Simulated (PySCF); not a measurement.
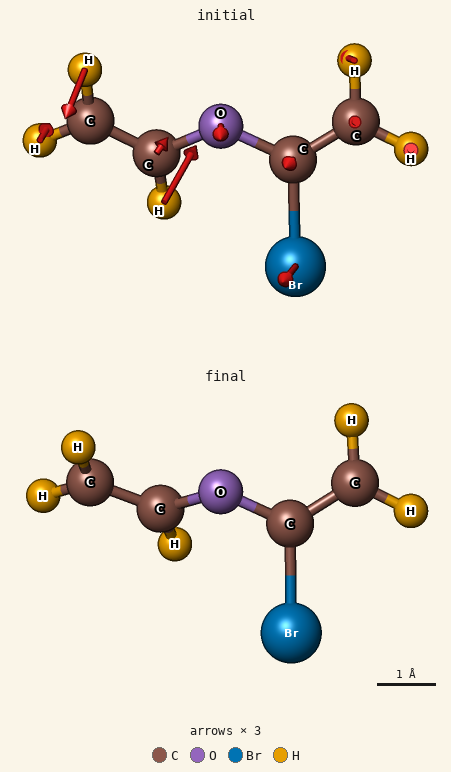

The structure of C₄H₅BrO before (top) and after (bottom) a relaxation, at one scale. The red arrows give the displacements, magnified 3 times.

The picture is a ball-and-stick view, seen from a free direction.

The start comes from GFN2-xTB. Its atoms were then displaced at random by about 0.01 Å.

Computed with PySCF 2.14.0, density-fitted response routines, PBE0-D3(BJ)/def2-SVP geometry optimisation, gas phase. 

Q: Describe what moved and what it gained.

A: The largest move after the best rigid fit is that of an H atom, 0.48 Å. By element the largest moves are H 0.48 Å, Br 0.40 Å, O 0.20 Å, C 0.14 Å. Some distances before and after: C–O 1.388 → 1.342 Å, C–C 1.295 → 1.331 Å, C–H 1.064 → 1.094 Å, C–O 1.354 → 1.365 Å. Among the angles between lasting bonds that change: C–O–C 123.5° → 120.4°, H–C–H 117.4° → 120.1°, C–C–H 121.2° → 118.7°. Among other motions, groups turn about C–O by about 25°. Over 10 geometry steps the energy falls by 17.3 kJ/mol. Cost: 2.7 min on 1 thread of AMD EPYC, on a shared host.
